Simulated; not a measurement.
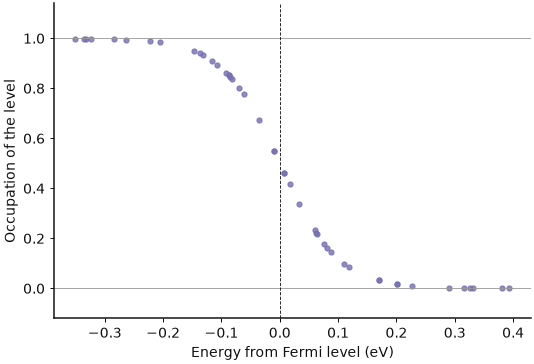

Occupations of the one-electron levels of the k mesh against their energy, from a run on Be, space group Fd-3m (No. 227), 2 atoms in the cell, with the program.

**Which smearing scheme was used (Fermi-Dirac, Gaussian, Methfessel-Paxton or cold), and about what width?**

Fermi-Dirac smearing with a width of 0.05 eV. The occupations stay between 0 and 1 and have long exponential tails; the slope at the Fermi level is 1/(4 × width).

Timing: the run behind this (2 atoms in its input) took 2 s of wall time on one thread of Arm Neoverse V2. The host was shared with other jobs. The program was a development build.
